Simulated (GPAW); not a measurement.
# How bonding lowers the inner potential of HfC

HfC in the cubic space group Fm3̄m, with a = 4.661 Å. An unrelaxed 9.3 Å thick slab with its faces normal to [001] was run with PBE in GPAW. The curves are averages over planes parallel to the faces: above, the electron density less that of free spherical atoms; below, what this does to the electrostatic potential. Grey lines mark the atomic planes; the vacuum lies on both sides.

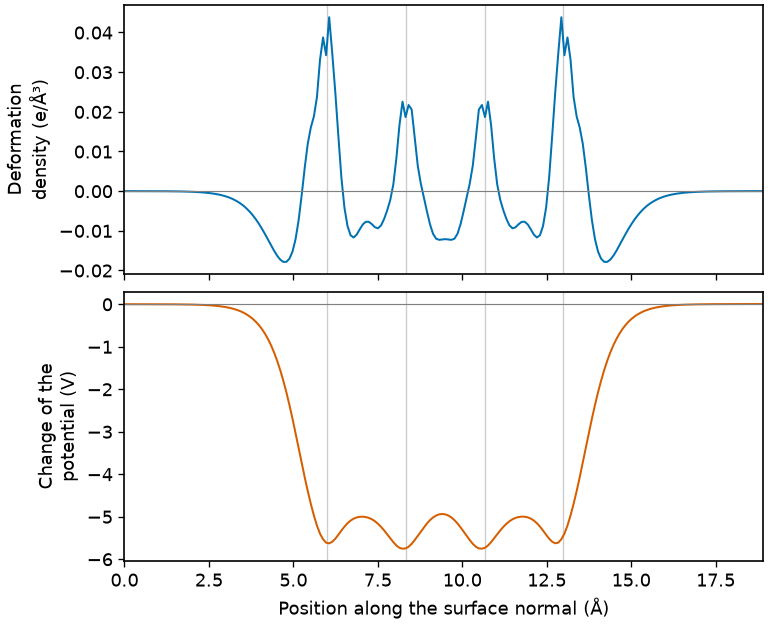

Averaged over the slab the potential changes by −5.21 V. Superposed free atoms alone have a mean inner potential of 29.27 V, so the slab comes to 24.06 V. Free atoms have wide outer clouds; in the solid these are drawn in, which lowers the mean potential. An electron wave that passes through is shifted in phase by this potential, which is how electron holography measures it.

Values given without a source come from calculations.

Measured cost of the runs behind these results (GPAW, PBE, HfC, cutoff 550 eV), all on 4 MPI ranks of Arm Neoverse V1, shared host:

| run | atoms | k-mesh | wall time |
| --- | --- | --- | --- |
| SCF and density | 2 | 9×9×9 | 6.8 s |
| slab of the crystal | – | 4×4×1 | 82 s |
